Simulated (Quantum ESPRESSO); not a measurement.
# MnSi: fixed-moment calculation

MnSi, cubic, space group P2₁3 (No. 198), a = 4.558 Å. The total spin moment was held at a series of values (the cell holds 8 atoms), computed with LDA in Quantum ESPRESSO (a plane-wave cutoff of 544 eV and 8 × 8 × 8 k-points). The second plot shows the slope dE/dM, which is the magnetic field needed to hold each moment. Energies count from the state without a moment.

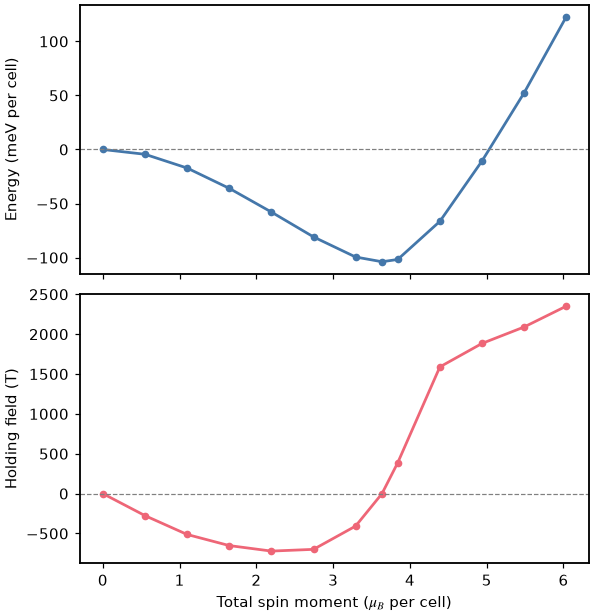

The curve falls from the start: without spin the crystal is unstable towards a moment, as by Stoner's criterion. A run with a free moment settles at 3.64 μB per cell, where the slope vanishes. The lowest point of the curve is 104 meV below the state without spin. Holding 6.04 μB would take about 2400 T. Antiferromagnetic orders need runs of their own, so this doesn't tell whether one of them lies lower.

Measured cost of this study's runs, whether or not they are used above (Quantum ESPRESSO's pw.x, SCF, LDA, spin-polarised, MnSi, 8 atoms, k-mesh 8×8×8, cutoff 544.2 eV): 13 runs, 84 s to 2.2 min each, on 4 MPI ranks of Arm Neoverse V1, shared host.

[This study's Quantum ESPRESSO runs used version 7.5.]
